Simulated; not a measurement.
GaH3O: molecular dynamics (part 1 of 5)

The run: molecular dynamics of GaH3O. Method and program: RKS B3LYP/def2-SVP.

It belongs to a series of runs on one base structure; here: dynamics from the highest image of the converged band. Figures and captions count atoms from 1; the log counts them from 0 in places.

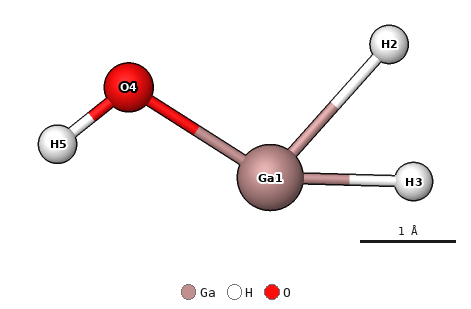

*The starting structure (ball-and-stick view, seen at a tilt; atoms are numbered from 1 in the order of the input). Sticks mark near contacts.*

**The input**
```yaml
crystal:
  periodic: [false, false, false]
  atoms:
    - { symbol: Ga, position_ang: [0.274694, -0.213007, -0.367182] }
    - { symbol: H, position_ang: [0.798397, 0.172157, 1.405811] }
    - { symbol: H, position_ang: [1.662297, 0.007472, 0.232213] }
    - { symbol: O, position_ang: [-1.493814, -0.307633, -0.153604] }
    - { symbol: H, position_ang: [-1.913273, -0.505691, -1.00224] }
basis:
  gaussian: { orbitals: def2-SVP }
hamiltonian:
  xc: b3lyp
md:
  timestep: 0.5
  n_steps: 200
  ensemble: nve
  temperature: 100.0
  initial_velocities: maxwell_boltzmann
  seed: 2388
```

Run on 1 thread of Arm Neoverse V2, 24 GiB of memory available, shared host.

Command:
```bash
dft run input.yaml --threads 1 --pin off --max-ram 2048MiB --backend cpu --events-out ev --progress --plain --runs-dir out
```

**Output**
```
Engine: dft, aarch64-unknown-linux-gnu
Functional definition: B3LYP
  parameter a0 = 0.2
  parameter ax = 0.72
  parameter ac = 0.81
  exchange = (1 - a0 - ax)*slater_x + ax*b88_x + a0*exact_x
  correlation = (1 - ac)*vwn_rpa_c + ac*lyp_c
642 factors; integrals over basis functions are off by at most 3.5e-4 eV
mean field evaluation 1: about -54457.8998 eV, gradient 5.8e1 eV
mean field evaluation 2: about -54410.6184 eV, gradient 1.5e2 eV
mean field evaluation 4: about -54463.1959 eV, gradient 1.6e1 eV
mean field evaluation 8: about -54464.1736 eV, gradient 2.4e-1 eV
mean field -54464.17391083 eV, -2001.5214740799 hartree, gradient 4.8e-5 eV, S^2 0.000000; 0 other end points of the search recorded, 0 dependent functions left out
the calculation of the forces begins
reference -54464.17411378 eV, -2001.5214815383 hartree; 21, 21 occupied and 40, 40 virtual orbitals, 642 factors
md step     0: t =     0.00 fs  T =   100.0 K  F+E_penalty+E_count = -54464.17391083 eV  E_kin = 0.038778 eV  conserved = -54464.13513283 eV  (25 SCF iters)
these checks for a lower state are left out or cut short: starts, cluster_reference, orbital_swaps, neighbouring_geometries, increment
642 factors; integrals over basis functions are off by at most 3.5e-4 eV
mean field evaluation 16: about -54464.1680 eV, gradient 4.9e-1 eV
mean field -54464.17395374 eV, -2001.5214756569 hartree, gradient 4.9e-5 eV, S^2 0.000000; 0 other end points of the search recorded, 0 dependent functions left out
the calculation of the forces begins
reference -54464.17415661 eV, -2001.5214831122 hartree; 21, 21 occupied and 40, 40 virtual orbitals, 642 factors
md step     1: t =     0.50 fs  T =   100.1 K  F+E_penalty+E_count = -54464.17395374 eV  E_kin = 0.038823 eV  conserved = -54464.13513062 eV  (29 SCF iters)
[... from here on the SCF iterations and repeated set-up lines of each step are left out, up to the last step ...]
md step     2: t =     1.00 fs  T =   100.3 K  F+E_penalty+E_count = -54464.17402046 eV  E_kin = 0.038897 eV  conserved = -54464.13512317 eV  (28 SCF iters)
md step     3: t =     1.50 fs  T =   100.9 K  F+E_penalty+E_count = -54464.17423318 eV  E_kin = 0.039122 eV  conserved = -54464.13511116 eV  (27 SCF iters)
md step     4: t =     2.00 fs  T =   102.4 K  F+E_penalty+E_count = -54464.17478788 eV  E_kin = 0.039693 eV  conserved = -54464.13509529 eV  (27 SCF iters)
md step     5: t =     2.50 fs  T =   105.4 K  F+E_penalty+E_count = -54464.17594201 eV  E_kin = 0.040865 eV  conserved = -54464.13507662 eV  (27 SCF iters)
md step     6: t =     3.00 fs  T =   110.7 K  F+E_penalty+E_count = -54464.17800080 eV  E_kin = 0.042945 eV  conserved = -54464.13505573 eV  (27 SCF iters)
md step     7: t =     3.50 fs  T =   119.3 K  F+E_penalty+E_count = -54464.18130677 eV  E_kin = 0.046274 eV  conserved = -54464.13503315 eV  (27 SCF iters)
md step     8: t =     4.00 fs  T =   132.1 K  F+E_penalty+E_count = -54464.18623305 eV  E_kin = 0.051224 eV  conserved = -54464.13500861 eV  (25 SCF iters)
md step     9: t =     4.50 fs  T =   150.1 K  F+E_penalty+E_count = -54464.19318523 eV  E_kin = 0.058204 eV  conserved = -54464.13498162 eV  (26 SCF iters)
md step    10: t =     5.00 fs  T =   174.5 K  F+E_penalty+E_count = -54464.20261147 eV  E_kin = 0.067660 eV  conserved = -54464.13495134 eV  (25 SCF iters)
md step    11: t =     5.50 fs  T =   206.6 K  F+E_penalty+E_count = -54464.21502110 eV  E_kin = 0.080106 eV  conserved = -54464.13491542 eV  (26 SCF iters)
md step    12: t =     6.00 fs  T =   247.9 K  F+E_penalty+E_count = -54464.23101495 eV  E_kin = 0.096143 eV  conserved = -54464.13487217 eV  (26 SCF iters)
md step    13: t =     6.50 fs  T =   300.4 K  F+E_penalty+E_count = -54464.25131794 eV  E_kin = 0.116498 eV  conserved = -54464.13481953 eV  (26 SCF iters)
md step    14: t =     7.00 fs  T =   366.3 K  F+E_penalty+E_count = -54464.27681448 eV  E_kin = 0.142059 eV  conserved = -54464.13475583 eV  (26 SCF iters)
md step    15: t =     7.50 fs  T =   448.4 K  F+E_penalty+E_count = -54464.30857834 eV  E_kin = 0.173898 eV  conserved = -54464.13468034 eV  (26 SCF iters)
md step    16: t =     8.00 fs  T =   550.0 K  F+E_penalty+E_count = -54464.34788914 eV  E_kin = 0.213295 eV  conserved = -54464.13459420 eV  (26 SCF iters)
md step    17: t =     8.50 fs  T =   674.9 K  F+E_penalty+E_count = -54464.39622344 eV  E_kin = 0.261723 eV  conserved = -54464.13450066 eV  (26 SCF iters)
md step    18: t =     9.00 fs  T =   827.3 K  F+E_penalty+E_count = -54464.45520938 eV  E_kin = 0.320802 eV  conserved = -54464.13440746 eV  (25 SCF iters)
md step    19: t =     9.50 fs  T =  1011.4 K  F+E_penalty+E_count = -54464.52652342 eV  E_kin = 0.392196 eV  conserved = -54464.13432706 eV  (25 SCF iters)
md step    20: t =    10.00 fs  T =  1231.2 K  F+E_penalty+E_count = -54464.61171483 eV  E_kin = 0.477436 eV  conserved = -54464.13427870 eV  (25 SCF iters)
md step    21: t =    10.50 fs  T =  1489.6 K  F+E_penalty+E_count = -54464.71193929 eV  E_kin = 0.577652 eV  conserved = -54464.13428713 eV  (28 SCF iters)
md step    22: t =    11.00 fs  T =  1787.7 K  F+E_penalty+E_count = -54464.82760574 eV  E_kin = 0.693225 eV  conserved = -54464.13438046 eV  (29 SCF iters)
md step    23: t =    11.50 fs  T =  2123.4 K  F+E_penalty+E_count = -54464.95797747 eV  E_kin = 0.823394 eV  conserved = -54464.13458347 eV  (29 SCF iters)
md step    24: t =    12.00 fs  T =  2490.9 K  F+E_penalty+E_count = -54465.10082344 eV  E_kin = 0.965916 eV  conserved = -54464.13490716 eV  (29 SCF iters)
md step    25: t =    12.50 fs  T =  2880.3 K  F+E_penalty+E_count = -54465.25225767 eV  E_kin = 1.116920 eV  conserved = -54464.13533727 eV  (29 SCF iters)
md step    26: t =    13.00 fs  T =  3277.8 K  F+E_penalty+E_count = -54465.40690770 eV  E_kin = 1.271075 eV  conserved = -54464.13583306 eV  (28 SCF iters)
md step    27: t =    13.50 fs  T =  3667.3 K  F+E_penalty+E_count = -54465.55844370 eV  E_kin = 1.422105 eV  conserved = -54464.13633886 eV  (28 SCF iters)
md step    28: t =    14.00 fs  T =  4032.0 K  F+E_penalty+E_count = -54465.70034386 eV  E_kin = 1.563547 eV  conserved = -54464.13679695 eV  (26 SCF iters)
md step    29: t =    14.50 fs  T =  4357.0 K  F+E_penalty+E_count = -54465.82670546 eV  E_kin = 1.689543 eV  conserved = -54464.13716292 eV  (23 SCF iters)
md step    30: t =    15.00 fs  T =  4630.2 K  F+E_penalty+E_count = -54465.93291728 eV  E_kin = 1.795514 eV  conserved = -54464.13740322 eV  (23 SCF iters)
md step    31: t =    15.50 fs  T =  4844.6 K  F+E_penalty+E_count = -54466.01613138 eV  E_kin = 1.878624 eV  conserved = -54464.13750712 eV  (24 SCF iters)
md step    32: t =    16.00 fs  T =  4997.6 K  F+E_penalty+E_count = -54466.07546461 eV  E_kin = 1.937989 eV  conserved = -54464.13747600 eV  (24 SCF iters)
md step    33: t =    16.50 fs  T =  5092.2 K  F+E_penalty+E_count = -54466.11197934 eV  E_kin = 1.974653 eV  conserved = -54464.13732629 eV  (24 SCF iters)
md step    34: t =    17.00 fs  T =  5135.3 K  F+E_penalty+E_count = -54466.12844119 eV  E_kin = 1.991353 eV  conserved = -54464.13708776 eV  (24 SCF iters)
md step    35: t =    17.50 fs  T =  5137.1 K  F+E_penalty+E_count = -54466.12887813 eV  E_kin = 1.992079 eV  conserved = -54464.13679872 eV  (24 SCF iters)
md step    36: t =    18.00 fs  T =  5109.8 K  F+E_penalty+E_count = -54466.11799571 eV  E_kin = 1.981493 eV  conserved = -54464.13650294 eV  (27 SCF iters)
md step    37: t =    18.50 fs  T =  5065.4 K  F+E_penalty+E_count = -54466.10051511 eV  E_kin = 1.964273 eV  conserved = -54464.13624213 eV  (27 SCF iters)
md step    38: t =    19.00 fs  T =  5014.4 K  F+E_penalty+E_count = -54466.08054947 eV  E_kin = 1.944503 eV  conserved = -54464.13604690 eV  (24 SCF iters)
md step    39: t =    19.50 fs  T =  4964.7 K  F+E_penalty+E_count = -54466.06114446 eV  E_kin = 1.925213 eV  conserved = -54464.13593128 eV  (27 SCF iters)
md step    40: t =    20.00 fs  T =  4920.8 K  F+E_penalty+E_count = -54466.04407317 eV  E_kin = 1.908184 eV  conserved = -54464.13588926 eV  (27 SCF iters)
md step    41: t =    20.50 fs  T =  4884.3 K  F+E_penalty+E_count = -54466.02991867 eV  E_kin = 1.894016 eV  conserved = -54464.13590301 eV  (27 SCF iters)
md step    42: t =    21.00 fs  T =  4854.4 K  F+E_penalty+E_count = -54466.01836752 eV  E_kin = 1.882421 eV  conserved = -54464.13594629 eV  (27 SCF iters)
md step    43: t =    21.50 fs  T =  4829.1 K  F+E_penalty+E_count = -54466.00861850 eV  E_kin = 1.872625 eV  conserved = -54464.13599368 eV  (27 SCF iters)
md step    44: t =    22.00 fs  T =  4806.2 K  F+E_penalty+E_count = -54465.99978132 eV  E_kin = 1.863755 eV  conserved = -54464.13602632 eV  (27 SCF iters)
md step    45: t =    22.50 fs  T =  4784.0 K  F+E_penalty+E_count = -54465.99117909 eV  E_kin = 1.855145 eV  conserved = -54464.13603449 eV  (27 SCF iters)
md step    46: t =    23.00 fs  T =  4761.7 K  F+E_penalty+E_count = -54465.98251148 eV  E_kin = 1.846494 eV  conserved = -54464.13601790 eV  (27 SCF iters)
md step    47: t =    23.50 fs  T =  4739.5 K  F+E_penalty+E_count = -54465.97388187 eV  E_kin = 1.837900 eV  conserved = -54464.13598153 eV  (27 SCF iters)
md step    48: t =    24.00 fs  T =  4718.6 K  F+E_penalty+E_count = -54465.96573033 eV  E_kin = 1.829797 eV  conserved = -54464.13593338 eV  (27 SCF iters)
md step    49: t =    24.50 fs  T =  4700.7 K  F+E_penalty+E_count = -54465.95871831 eV  E_kin = 1.822835 eV  conserved = -54464.13588290 eV  (27 SCF iters)
md step    50: t =    25.00 fs  T =  4687.6 K  F+E_penalty+E_count = -54465.95359546 eV  E_kin = 1.817759 eV  conserved = -54464.13583611 eV  (27 SCF iters)
md step    51: t =    25.50 fs  T =  4681.2 K  F+E_penalty+E_count = -54465.95107758 eV  E_kin = 1.815276 eV  conserved = -54464.13580127 eV  (27 SCF iters)
md step    52: t =    26.00 fs  T =  4682.9 K  F+E_penalty+E_count = -54465.95172952 eV  E_kin = 1.815946 eV  conserved = -54464.13578320 eV  (27 SCF iters)
md step    53: t =    26.50 fs  T =  4693.6 K  F+E_penalty+E_count = -54465.95588082 eV  E_kin = 1.820095 eV  conserved = -54464.13578578 eV  (27 SCF iters)
md step    54: t =    27.00 fs  T =  4713.4 K  F+E_penalty+E_count = -54465.96355817 eV  E_kin = 1.827746 eV  conserved = -54464.13581172 eV  (27 SCF iters)
md step    55: t =    27.50 fs  T =  4741.3 K  F+E_penalty+E_count = -54465.97443511 eV  E_kin = 1.838572 eV  conserved = -54464.13586294 eV  (27 SCF iters)
md step    56: t =    28.00 fs  T =  4775.5 K  F+E_penalty+E_count = -54465.98779653 eV  E_kin = 1.851856 eV  conserved = -54464.13594031 eV  (26 SCF iters)
md step    57: t =    28.50 fs  T =  4813.2 K  F+E_penalty+E_count = -54466.00251885 eV  E_kin = 1.866475 eV  conserved = -54464.13604428 eV  (27 SCF iters)
md step    58: t =    29.00 fs  T =  4850.4 K  F+E_penalty+E_count = -54466.01705986 eV  E_kin = 1.880886 eV  conserved = -54464.13617375 eV  (27 SCF iters)
md step    59: t =    29.50 fs  T =  4882.0 K  F+E_penalty+E_count = -54466.02946448 eV  E_kin = 1.893136 eV  conserved = -54464.13632799 eV  (28 SCF iters)
md step    60: t =    30.00 fs  T =  4902.0 K  F+E_penalty+E_count = -54466.03738183 eV  E_kin = 1.900879 eV  conserved = -54464.13650321 eV  (28 SCF iters)
md step    61: t =    30.50 fs  T =  4903.4 K  F+E_penalty+E_count = -54466.03811658 eV  E_kin = 1.901425 eV  conserved = -54464.13669130 eV  (27 SCF iters)
md step    62: t =    31.00 fs  T =  4878.7 K  F+E_penalty+E_count = -54466.02873442 eV  E_kin = 1.891850 eV  conserved = -54464.13688426 eV  (27 SCF iters)
md step    63: t =    31.50 fs  T =  4820.1 K  F+E_penalty+E_count = -54466.00620664 eV  E_kin = 1.869139 eV  conserved = -54464.13706751 eV  (24 SCF iters)
md step    64: t =    32.00 fs  T =  4720.2 K  F+E_penalty+E_count = -54465.96762622 eV  E_kin = 1.830402 eV  conserved = -54464.13722442 eV  (24 SCF iters)
md step    65: t =    32.50 fs  T =  4572.7 K  F+E_penalty+E_count = -54465.91051036 eV  E_kin = 1.773187 eV  conserved = -54464.13732346 eV  (25 SCF iters)
md step    66: t =    33.00 fs  T =  4373.4 K  F+E_penalty+E_count = -54465.83325069 eV  E_kin = 1.695918 eV  conserved = -54464.13733302 eV  (24 SCF iters)
md step    67: t =    33.50 fs  T =  4121.9 K  F+E_penalty+E_count = -54465.73561857 eV  E_kin = 1.598397 eV  conserved = -54464.13722125 eV  (24 SCF iters)
md step    68: t =    34.00 fs  T =  3822.7 K  F+E_penalty+E_count = -54465.61930397 eV  E_kin = 1.482348 eV  conserved = -54464.13695641 eV  (24 SCF iters)
md step    69: t =    34.50 fs  T =  3486.2 K  F+E_penalty+E_count = -54465.48839305 eV  E_kin = 1.351867 eV  conserved = -54464.13652561 eV  (25 SCF iters)
md step    70: t =    35.00 fs  T =  3129.6 K  F+E_penalty+E_count = -54465.34956228 eV  E_kin = 1.213614 eV  conserved = -54464.13594877 eV  (25 SCF iters)
md step    71: t =    35.50 fs  T =  2776.0 K  F+E_penalty+E_count = -54465.21175474 eV  E_kin = 1.076461 eV  conserved = -54464.13529391 eV  (24 SCF iters)
md step    72: t =    36.00 fs  T =  2451.1 K  F+E_penalty+E_count = -54465.08515400 eV  E_kin = 0.950488 eV  conserved = -54464.13466560 eV  (24 SCF iters)
md step    73: t =    36.50 fs  T =  2180.1 K  F+E_penalty+E_count = -54464.97959536 eV  E_kin = 0.845417 eV  conserved = -54464.13417841 eV  (24 SCF iters)
md step    74: t =    37.00 fs  T =  1982.8 K  F+E_penalty+E_count = -54464.90281414 eV  E_kin = 0.768897 eV  conserved = -54464.13391741 eV  (25 SCF iters)
md step    75: t =    37.50 fs  T =  1870.1 K  F+E_penalty+E_count = -54464.85911227 eV  E_kin = 0.725205 eV  conserved = -54464.13390710 eV  (24 SCF iters)
md step    76: t =    38.00 fs  T =  1843.4 K  F+E_penalty+E_count = -54464.84893640 eV  E_kin = 0.714834 eV  conserved = -54464.13410244 eV  (24 SCF iters)
md step    77: t =    38.50 fs  T =  1895.6 K  F+E_penalty+E_count = -54464.86949143 eV  E_kin = 0.735075 eV  conserved = -54464.13441599 eV  (25 SCF iters)
md step    78: t =    39.00 fs  T =  2014.7 K  F+E_penalty+E_count = -54464.91603079 eV  E_kin = 0.781272 eV  conserved = -54464.13475873 eV  (26 SCF iters)
md step    79: t =    39.50 fs  T =  2187.2 K  F+E_penalty+E_count = -54464.98322276 eV  E_kin = 0.848149 eV  conserved = -54464.13507409 eV  (26 SCF iters)
md step    80: t =    40.00 fs  T =  2400.1 K  F+E_penalty+E_count = -54465.06607257 eV  E_kin = 0.930723 eV  conserved = -54464.13534955 eV  (26 SCF iters)
md step    81: t =    40.50 fs  T =  2642.2 K  F+E_penalty+E_count = -54465.16020035 eV  E_kin = 1.024595 eV  conserved = -54464.13560577 eV  (26 SCF iters)
md step    82: t =    41.00 fs  T =  2903.0 K  F+E_penalty+E_count = -54465.26161272 eV  E_kin = 1.125740 eV  conserved = -54464.13587303 eV  (25 SCF iters)
md step    83: t =    41.50 fs  T =  3172.2 K  F+E_penalty+E_count = -54465.36628992 eV  E_kin = 1.230119 eV  conserved = -54464.13617097 eV  (26 SCF iters)
md step    84: t =    42.00 fs  T =  3438.6 K  F+E_penalty+E_count = -54465.46991015 eV  E_kin = 1.333422 eV  conserved = -54464.13648777 eV  (26 SCF iters)
md step    85: t =    42.50 fs  T =  3690.6 K  F+E_penalty+E_count = -54465.56792982 eV  E_kin = 1.431136 eV  conserved = -54464.13679412 eV  (24 SCF iters)
md step    86: t =    43.00 fs  T =  3916.8 K  F+E_penalty+E_count = -54465.65593023 eV  E_kin = 1.518873 eV  conserved = -54464.13705701 eV  (24 SCF iters)
md step    87: t =    43.50 fs  T =  4107.5 K  F+E_penalty+E_count = -54465.73005872 eV  E_kin = 1.592809 eV  conserved = -54464.13724980 eV  (24 SCF iters)
md step    88: t =    44.00 fs  T =  4255.1 K  F+E_penalty+E_count = -54465.78740597 eV  E_kin = 1.650047 eV  conserved = -54464.13735868 eV  (24 SCF iters)
md step    89: t =    44.50 fs  T =  4355.1 K  F+E_penalty+E_count = -54465.82621022 eV  E_kin = 1.688824 eV  conserved = -54464.13738629 eV  (24 SCF iters)
md step    90: t =    45.00 fs  T =  4405.9 K  F+E_penalty+E_count = -54465.84585335 eV  E_kin = 1.708508 eV  conserved = -54464.13734542 eV  (23 SCF iters)
md step    91: t =    45.50 fs  T =  4408.3 K  F+E_penalty+E_count = -54465.84671249 eV  E_kin = 1.709460 eV  conserved = -54464.13725279 eV  (24 SCF iters)
md step    92: t =    46.00 fs  T =  4365.4 K  F+E_penalty+E_count = -54465.82994802 eV  E_kin = 1.692824 eV  conserved = -54464.13712358 eV  (24 SCF iters)
md step    93: t =    46.50 fs  T =  4281.6 K  F+E_penalty+E_count = -54465.79729532 eV  E_kin = 1.660326 eV  conserved = -54464.13696965 eV  (24 SCF iters)
md step    94: t =    47.00 fs  T =  4162.4 K  F+E_penalty+E_count = -54465.75089948 eV  E_kin = 1.614100 eV  conserved = -54464.13679980 eV  (24 SCF iters)
md step    95: t =    47.50 fs  T =  4014.1 K  F+E_penalty+E_count = -54465.69319523 eV  E_kin = 1.556578 eV  conserved = -54464.13661722 eV  (24 SCF iters)
md step    96: t =    48.00 fs  T =  3843.5 K  F+E_penalty+E_count = -54465.62684030 eV  E_kin = 1.490413 eV  conserved = -54464.13642706 eV  (25 SCF iters)
md step    97: t =    48.50 fs  T =  3657.9 K  F+E_penalty+E_count = -54465.55467402 eV  E_kin = 1.418447 eV  conserved = -54464.13622748 eV  (25 SCF iters)
md step    98: t =    49.00 fs  T =  3465.1 K  F+E_penalty+E_count = -54465.47972058 eV  E_kin = 1.343701 eV  conserved = -54464.13601928 eV  (27 SCF iters)
md step    99: t =    49.50 fs  T =  3273.5 K  F+E_penalty+E_count = -54465.40518679 eV  E_kin = 1.269385 eV  conserved = -54464.13580180 eV  (25 SCF iters)
md step   100: t =    50.00 fs  T =  3091.7 K  F+E_penalty+E_count = -54465.33446313 eV  E_kin = 1.198886 eV  conserved = -54464.13557694 eV  (25 SCF iters)
md step   101: t =    50.50 fs  T =  2928.8 K  F+E_penalty+E_count = -54465.27108758 eV  E_kin = 1.135737 eV  conserved = -54464.13535087 eV  (25 SCF iters)
md step   102: t =    51.00 fs  T =  2794.1 K  F+E_penalty+E_count = -54465.21863883 eV  E_kin = 1.083503 eV  conserved = -54464.13513553 eV  (26 SCF iters)
md step   103: t =    51.50 fs  T =  2696.3 K  F+E_penalty+E_count = -54465.18053509 eV  E_kin = 1.045586 eV  conserved = -54464.13494927 eV  (26 SCF iters)
md step   104: t =    52.00 fs  T =  2643.1 K  F+E_penalty+E_count = -54465.15973713 eV  E_kin = 1.024923 eV  conserved = -54464.13481404 eV  (25 SCF iters)
md step   105: t =    52.50 fs  T =  2639.7 K  F+E_penalty+E_count = -54465.15839192 eV  E_kin = 1.023639 eV  conserved = -54464.13475323 eV  (25 SCF iters)
md step   106: t =    53.00 fs  T =  2688.8 K  F+E_penalty+E_count = -54465.17746759 eV  E_kin = 1.042682 eV  conserved = -54464.13478576 eV  (25 SCF iters)
md step   107: t =    53.50 fs  T =  2789.1 K  F+E_penalty+E_count = -54465.21648014 eV  E_kin = 1.081565 eV  conserved = -54464.13491538 eV  (25 SCF iters)
md step   108: t =    54.00 fs  T =  2935.5 K  F+E_penalty+E_count = -54465.27344536 eV  E_kin = 1.138315 eV  conserved = -54464.13513072 eV  (25 SCF iters)
md step   109: t =    54.50 fs  T =  3119.5 K  F+E_penalty+E_count = -54465.34508789 eV  E_kin = 1.209682 eV  conserved = -54464.13540584 eV  (25 SCF iters)
md step   110: t =    55.00 fs  T =  3330.7 K  F+E_penalty+E_count = -54465.42728558 eV  E_kin = 1.291583 eV  conserved = -54464.13570236 eV  (25 SCF iters)
md step   111: t =    55.50 fs  T =  3557.9 K  F+E_penalty+E_count = -54465.51566750 eV  E_kin = 1.379682 eV  conserved = -54464.13598561 eV  (25 SCF iters)
md step   112: t =    56.00 fs  T =  3790.6 K  F+E_penalty+E_count = -54465.60616776 eV  E_kin = 1.469935 eV  conserved = -54464.13623284 eV  (25 SCF iters)
md step   113: t =    56.50 fs  T =  4020.2 K  F+E_penalty+E_count = -54465.69538033 eV  E_kin = 1.558942 eV  conserved = -54464.13643807 eV  (25 SCF iters)
md step   114: t =    57.00 fs  T =  4239.6 K  F+E_penalty+E_count = -54465.78063860 eV  E_kin = 1.644028 eV  conserved = -54464.13661101 eV  (25 SCF iters)
md step   115: t =    57.50 fs  T =  4443.4 K  F+E_penalty+E_count = -54465.85984643 eV  E_kin = 1.723076 eV  conserved = -54464.13676993 eV  (25 SCF iters)
```

The B3LYP/def2-SVP dynamics run behind this (5 atoms in its input) took 4.4 min of wall time on one thread of Arm Neoverse V2. The machine was shared with other jobs. The program was a development build.
